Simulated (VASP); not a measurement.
# NiO: structure and properties in VASP, part 3 of 10

Aim: relax NiO, then compute properties on the relaxed cell. The start is a cell from a database of measured crystal structures.

VASP 6.6.1, plane waves and PAW; the level of theory is named at each step.

So far, gap on the k-mesh (eV): step 2 (magnetic order: ferromagnetic) 1.92; step 3 (magnetic order: antiferromagnetic, q = (0, 0, 1/2)) 3.16.

**4. Magnetic order: antiferromagnetic, q = (1/2, 1/2, 0)**

Level of this step: PBE with D3(BJ), DFT+U (Ni d 5 eV), spin-polarised from an antiferromagnetic start; plane waves and PAW (Ni, O) (VASP).

Next, a pattern with opposite moments, which needs a doubled cell; q is given in the reciprocal vectors of the primitive cell.

Contents of INCAR:

```
SYSTEM = NiO
PREC = Accurate
ENCUT = 520
EDIFF = 1E-06
NELM = 100
ISMEAR = 0
SIGMA = 0.05
LREAL = .FALSE.
ALGO = Normal
GGA = PE
IVDW = 12
NBANDS = 24
ISPIN = 2
MAGMOM = 1 -1 0 0
LDAU = .TRUE.
LDAUTYPE = 2
LDAUL = 2 -1
LDAUU = 5 0
LDAUJ = 0 0
LDAUPRINT = 1
LASPH = .TRUE.
LMAXMIX = 4
LORBIT = 11
LWAVE = .FALSE.
LCHARG = .FALSE.
KPAR = 4
ISIF = 2
```

Contents of POSCAR:

```
NiO
1.0
    0.0000000000      4.1718032828      4.1718032828
    2.0859016414      2.0859016414      4.1718032828
    2.0859016414      2.0859016414      0.0000000000
Ni O
2 2
Direct
    0.0000000000      0.0000000000      0.0000000000
    0.5000000000      0.0000000000      0.0000000000
    0.0000000000      0.5000000000      0.5000000000
    0.5000000000      0.5000000000      0.5000000000
```

Contents of KPOINTS:

```
Automatic mesh
0
Gamma
9 9 9
0 0 0
```

The projector-augmented-wave data sets are Ni and O (PBE family, release 64).

Run with:

```bash
$ mpirun -np 4 vasp_std
```

Log:

```text
[... set-up lines as in an earlier step ...]
 entering main loop
       N       E                     dE             d eps       ncg     rms          rms(c)
DAV:   1     0.246771088586E+03    0.24677E+03   -0.15402E+04  7432   0.178E+03
DAV:   2     0.375434978581E+01   -0.24302E+03   -0.22099E+03  7672   0.358E+02
DAV:   3    -0.194044394754E+02   -0.23159E+02   -0.22271E+02  8344   0.128E+02
DAV:   4    -0.197979235872E+02   -0.39348E+00   -0.39295E+00  8152   0.170E+01
DAV:   5    -0.198064655773E+02   -0.85420E-02   -0.85416E-02  8568   0.242E+00    0.230E+01
DAV:   6    -0.196013242183E+02    0.20514E+00   -0.22867E+01  9840   0.994E+01    0.250E+01
DAV:   7    -0.202297116357E+02   -0.62839E+00   -0.39836E+00  8560   0.365E+01    0.129E+01
DAV:   8    -0.205060088032E+02   -0.27630E+00   -0.56124E-01 10056   0.917E+00    0.853E+00
DAV:   9    -0.206333932764E+02   -0.12738E+00   -0.84502E-02  9488   0.106E+01    0.931E-01
DAV:  10    -0.206459718234E+02   -0.12579E-01   -0.58470E-02 10680   0.324E+00    0.383E-01
DAV:  11    -0.206462993749E+02   -0.32755E-03   -0.77759E-03  8768   0.158E+00    0.146E-01
DAV:  12    -0.206466121011E+02   -0.31273E-03   -0.60244E-04  9056   0.331E-01    0.841E-02
DAV:  13    -0.206467426572E+02   -0.13056E-03   -0.14312E-04 10136   0.200E-01    0.267E-02
DAV:  14    -0.206467535372E+02   -0.10880E-04   -0.46762E-05  8504   0.681E-02    0.870E-03
DAV:  15    -0.206467537456E+02   -0.20836E-06   -0.19766E-06  5816   0.157E-02
   1 F= -.21712025E+02 E0= -.21712025E+02  d E =-.705855E-20  mag=    -0.0000
```

Elapsed: 27 s, on 4 MPI ranks of Intel Xeon 6975P-C (Granite Rapids), shared host; peak memory 1.2 GiB; 1.7 min of CPU time.

Parts of OUTCAR (step 4):

```text
  LATTYP: Found a simple tetragonal cell.
 ALAT       =     2.9499103910
 C/A-ratio  =     1.4142135624

 Subroutine GETGRP returns: Found 16 space group operations
 (whereof 16 operations were pure point group operations)

The static configuration has the point symmetry D_4h.

 Found     75 irreducible k-points:

   k-points           NKPTS =     75   k-points in BZ     NKDIM =     75   number of bands    NBANDS=     24

   dimension x,y,z NGX =    48 NGY =   40 NGZ =   24
   dimension x,y,z NGXF=    96 NGYF=   80 NGZF=   48

   ENCUT  =  520.0 eV  38.22 Ry    6.18 a.u.  10.97  9.50  5.48*2*pi/ulx,y,z

   NELECT =      32.0000    total number of electrons

atom =   1  type =  1  l = 2

 onsite density matrix

spin component  1

  0.9804  0.0000  0.0000 -0.0000 -0.0000
  0.0000  0.9804 -0.0000  0.0000  0.0000
  0.0000 -0.0000  1.0323  0.0000  0.0000
 -0.0000  0.0000  0.0000  0.9804  0.0000
 -0.0000  0.0000  0.0000  0.0000  1.0323

spin component  2

  0.9781  0.0000 -0.0000 -0.0000 -0.0000
  0.0000  0.9783  0.0000  0.0000 -0.0000
 -0.0000  0.0000  0.1507 -0.0000  0.0000
 -0.0000  0.0000 -0.0000  0.9783 -0.0000
 -0.0000 -0.0000  0.0000 -0.0000  0.1524

 occupancies and eigenvectors

  o =  0.1507  v =  0.0000  0.0000  0.0000  0.0000  0.0000  0.0000  0.0000  1.0000 -0.0000 -0.0000      0.0000  0.0000  0.0000  0.0000  0.0000  0.0000  0.0000  0.0000  0.0000  0.0000
  o =  0.1524  v =  0.0000  0.0000  0.0000  0.0000  0.0000  0.0000  0.0000 -0.0000  0.0000 -1.0000      0.0000  0.0000  0.0000  0.0000  0.0000  0.0000  0.0000  0.0000  0.0000  0.0000
  o =  0.9781  v =  0.0000  0.0000  0.0000  0.0000  0.0000  1.0000  0.0000  0.0000  0.0000  0.0000      0.0000  0.0000  0.0000  0.0000  0.0000  0.0000  0.0000  0.0000  0.0000  0.0000
  o =  0.9783  v =  0.0000  0.0000  0.0000  0.0000  0.0000  0.0000 -0.9991 -0.0000 -0.0434  0.0000      0.0000  0.0000  0.0000  0.0000  0.0000  0.0000  0.0000  0.0000  0.0000  0.0000
  o =  0.9783  v =  0.0000  0.0000  0.0000  0.0000  0.0000  0.0000  0.0434  0.0000 -0.9991 -0.0000      0.0000  0.0000  0.0000  0.0000  0.0000  0.0000  0.0000  0.0000  0.0000  0.0000
  o =  0.9804  v =  0.0000 -0.9917 -0.0000  0.1287 -0.0000  0.0000  0.0000  0.0000  0.0000  0.0000      0.0000  0.0000  0.0000  0.0000  0.0000  0.0000  0.0000  0.0000  0.0000  0.0000
  o =  0.9804  v =  0.0000  0.1287  0.0000  0.9917  0.0000  0.0000  0.0000  0.0000  0.0000  0.0000      0.0000  0.0000  0.0000  0.0000  0.0000  0.0000  0.0000  0.0000  0.0000  0.0000
  o =  0.9804  v =  1.0000  0.0000  0.0000  0.0000  0.0000  0.0000  0.0000  0.0000  0.0000  0.0000      0.0000  0.0000  0.0000  0.0000  0.0000  0.0000  0.0000  0.0000  0.0000  0.0000
  o =  1.0323  v =  0.0000 -0.0000 -0.0000 -0.0000  1.0000  0.0000  0.0000  0.0000  0.0000  0.0000      0.0000  0.0000  0.0000  0.0000  0.0000  0.0000  0.0000  0.0000  0.0000  0.0000
  o =  1.0323  v =  0.0000 -0.0000  1.0000  0.0000  0.0000  0.0000  0.0000  0.0000  0.0000  0.0000      0.0000  0.0000  0.0000  0.0000  0.0000  0.0000  0.0000  0.0000  0.0000  0.0000

atom =   2  type =  1  l = 2

 onsite density matrix

spin component  1

  0.9781  0.0000 -0.0000 -0.0000  0.0000
  0.0000  0.9783  0.0000  0.0000 -0.0000
 -0.0000  0.0000  0.1507 -0.0000  0.0000
 -0.0000  0.0000 -0.0000  0.9783 -0.0000
  0.0000 -0.0000  0.0000 -0.0000  0.1524

spin component  2

  0.9804  0.0000  0.0000  0.0000  0.0000
  0.0000  0.9804 -0.0000  0.0000  0.0000
  0.0000 -0.0000  1.0323  0.0000  0.0000
  0.0000  0.0000  0.0000  0.9804  0.0000
  0.0000  0.0000  0.0000  0.0000  1.0323

 occupancies and eigenvectors

  o =  0.1507  v =  0.0000 -0.0000  1.0000 -0.0000 -0.0000  0.0000  0.0000  0.0000  0.0000  0.0000      0.0000  0.0000  0.0000  0.0000  0.0000  0.0000  0.0000  0.0000  0.0000  0.0000
  o =  0.1524  v =  0.0000  0.0000 -0.0000  0.0000 -1.0000  0.0000  0.0000  0.0000  0.0000  0.0000      0.0000  0.0000  0.0000  0.0000  0.0000  0.0000  0.0000  0.0000  0.0000  0.0000
  o =  0.9781  v =  1.0000  0.0000  0.0000  0.0000  0.0000  0.0000  0.0000  0.0000  0.0000  0.0000      0.0000  0.0000  0.0000  0.0000  0.0000  0.0000  0.0000  0.0000  0.0000  0.0000
  o =  0.9783  v =  0.0000 -0.1849  0.0000 -0.9828 -0.0000  0.0000  0.0000  0.0000  0.0000  0.0000      0.0000  0.0000  0.0000  0.0000  0.0000  0.0000  0.0000  0.0000  0.0000  0.0000
  o =  0.9783  v =  0.0000 -0.9828  0.0000  0.1849 -0.0000  0.0000  0.0000  0.0000  0.0000  0.0000      0.0000  0.0000  0.0000  0.0000  0.0000  0.0000  0.0000  0.0000  0.0000  0.0000
  o =  0.9804  v =  0.0000  0.0000  0.0000  0.0000  0.0000  0.0000 -1.0000 -0.0000  0.0073 -0.0000      0.0000  0.0000  0.0000  0.0000  0.0000  0.0000  0.0000  0.0000  0.0000  0.0000
  o =  0.9804  v =  0.0000  0.0000  0.0000  0.0000  0.0000  0.0000  0.0073 -0.0000  1.0000  0.0000      0.0000  0.0000  0.0000  0.0000  0.0000  0.0000  0.0000  0.0000  0.0000  0.0000
  o =  0.9804  v =  0.0000  0.0000  0.0000  0.0000  0.0000  1.0000  0.0000  0.0000  0.0000  0.0000      0.0000  0.0000  0.0000  0.0000  0.0000  0.0000  0.0000  0.0000  0.0000  0.0000
  o =  1.0323  v =  0.0000  0.0000  0.0000  0.0000  0.0000  0.0000  0.0000 -0.0000  0.0000 -1.0000      0.0000  0.0000  0.0000  0.0000  0.0000  0.0000  0.0000  0.0000  0.0000  0.0000
  o =  1.0323  v =  0.0000  0.0000  0.0000  0.0000  0.0000  0.0000 -0.0000  1.0000  0.0000 -0.0000      0.0000  0.0000  0.0000  0.0000  0.0000  0.0000  0.0000  0.0000  0.0000  0.0000

 E-fermi :   7.4189

 spin component 1
 k-point     1 :       0.0000    0.0000    0.0000
  band No.  band energies     occupation
    ...
     12       4.1753      1.00000
     13       4.1753      1.00000
     14       5.5734      1.00000
     15       5.5848      1.00000
     16       5.5848      1.00000
     17       9.1560      0.00000
     18       9.4186      0.00000
     19       9.7821      0.00000
     20      14.2799      0.00000
     21      18.8961      0.00000
    ...

 k-point     2 :       0.1111    0.0000    0.0000
  band No.  band energies     occupation
    ...
     12       4.1670      1.00000
     13       4.3313      1.00000
     14       5.1568      1.00000
     15       5.6013      1.00000
     16       5.6036      1.00000
     17       9.4378      0.00000
     18       9.4752      0.00000
     19      10.4247      0.00000
     20      14.6771      0.00000
     21      18.7596      0.00000
    ...

 k-point     3 :       0.2222    0.0000    0.0000
  band No.  band energies     occupation
    ...
     12       4.3584      1.00000
     13       4.3756      1.00000
     14       4.6517      1.00000
     15       5.6499      1.00000
     16       5.9377      1.00000
     17       9.5598      0.00000
     18      10.1038      0.00000
     19      11.7621      0.00000
     20      15.6545      0.00000
     21      18.2406      0.00000
    ...

 k-point     4 :       0.3333    0.0000    0.0000
  band No.  band energies     occupation
    ...
     12       4.2639      1.00000
     13       4.6565      1.00000
     14       4.7056      1.00000
     15       5.6322      1.00000
     16       6.5029      1.00000
     17       9.6192      0.00000
     18      10.8275      0.00000
     19      13.2161      0.00000
     20      16.8013      0.00000
     21      17.3536      0.00000
    ...

 Edisp (eV)   -1.06527

  Total       0.37686     0.37686     0.36271     0.00000    -0.00000     0.00000
  in kB      16.63220    16.63220    16.00773     0.00000    -0.00000     0.00000
  external pressure =       16.42 kB  Pullay stress =        0.00 kB

  energy-cutoff  :      520.00
  volume of cell :       36.30
      direct lattice vectors                 reciprocal lattice vectors
     0.000000000  4.171803283  4.171803283    -0.239704495  0.239704495  0.000000000
     2.085901641  2.085901641  4.171803283     0.239704495 -0.239704495  0.239704495
     2.085901641  2.085901641  0.000000000     0.239704495  0.239704495 -0.239704495

 POSITION                                       TOTAL-FORCE (eV/Angst)
 -----------------------------------------------------------------------------------
      0.00000      0.00000      0.00000         0.000000     -0.000000     -0.000000
      0.00000      2.08590      2.08590        -0.000000      0.000000      0.000000
      2.08590      2.08590      2.08590         0.000000      0.000000     -0.000000
      2.08590      4.17180      4.17180        -0.000000      0.000000     -0.000000
 -----------------------------------------------------------------------------------
    total drift:                                0.000000      0.000000      0.000000

  FREE ENERGIE OF THE ION-ELECTRON SYSTEM (eV)
  ---------------------------------------------------
  free  energy   TOTEN  =       -21.7120252801 eV

  energy  without entropy=      -21.7120252801  energy(sigma->0) =      -21.71202528

 total charge
# of ion       s       p       d       tot
------------------------------------------
    1        0.345   0.427   8.217   8.989
    2        0.345   0.427   8.217   8.989
    3        1.548   3.482   0.000   5.030
    4        1.548   3.482   0.000   5.030
--------------------------------------------------
tot          3.786   7.818  16.433  28.038

 magnetization (x)
# of ion       s       p       d       tot
------------------------------------------
    1        0.015   0.018   1.766   1.799
    2       -0.015  -0.018  -1.766  -1.799
    3       -0.007  -0.061   0.000  -0.068
    4        0.007   0.061   0.000   0.068
--------------------------------------------------
tot          0.000   0.000   0.000   0.000

[... 6 further parts left out ...]
```

This step gave:

```yaml
scf_cycles: 15
irreducible_k_points: 75
symmetry_operations: 16
free_energy_toten: -21.71 eV
fermi_energy: 7.419 eV
pressure: 1.642 GPa
valence_top_at_k: 0, 0.4444, 0
conduction_bottom_at_k: 0.4444, 0.4444, 0
least_direct_gap_at_k: 0.4444, -0.3333, 0.2222
gap_on_the_k_mesh: 2.042 eV
least_direct_gap_on_the_k_mesh: 2.663 eV
```

Spin moment in the PAW sphere by atom:

| atom | spin moment in the PAW sphere (μB) |
| --- | --- |
| Ni1 | 1.80 |
| Ni2 | -1.80 |
| O3 | -0.07 |
| O4 | 0.07 |

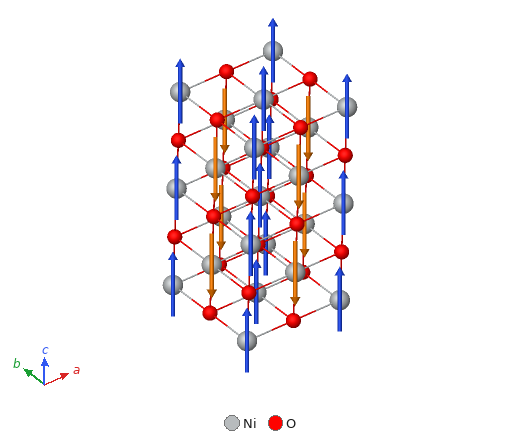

Spin moment in the PAW sphere as arrows, the longest 1.80 μB. Up and down stand for the sign. Arrows give size and sign along the axis of quantisation, drawn up and down the page. The two directions have two colours. 1×1×2 conventional cells are drawn. Some periodic images of atoms are drawn too.

The energy lies +5.7 meV an atom from the first pattern. The run ends antiferromagnetic with a largest moment of 1.80 μB, and the mesh shows a gap of 2.04 eV.

**5. The orders side by side**

This step: collinear orders at PBE, DFT+U (Ni d 5 eV); plane waves and PAW (VASP 6.6.1).

No new run; the numbers come from the runs before.

Patterns, by row:

| start | atoms | energy less that of the first (meV/atom) | largest site moment (μB) | end state |
| --- | --- | --- | --- | --- |
| ferromagnetic | 2 | 0 | 1.78 | ferromagnetic |
| antiferromagnetic, q = (0, 0, 1/2) | 4 | -51.6 | 1.69 | antiferromagnetic |
| antiferromagnetic, q = (1/2, 1/2, 0) | 4 | 5.7 | 1.8 | antiferromagnetic |

The session goes on in the lowest magnetic state found: antiferromagnetic, q = (0, 0, 1/2). The next one lies 51.6 meV an atom higher.

(Continued in part 4 of 10.)

[Lines on the potential files, build, host, timing and source positions are cut from VASP's logs without a mark.]

[Logs are printed without paths, hosts, clocks, repeated set-up lines and the standing remarks that a program may print on its own settings, such as how far it seeks lower states.]

[Hosts, paths, dates, database ids (printed as entryN), source tags and the programs' standing remarks are cut or masked in the printed files.]

[A measured line is paired with the nearest computed mode of its activity, which favours agreement.]

[In band tables of VASP the shares of atoms and orbitals are scaled to a sum of 1 inside the atoms' spheres.]
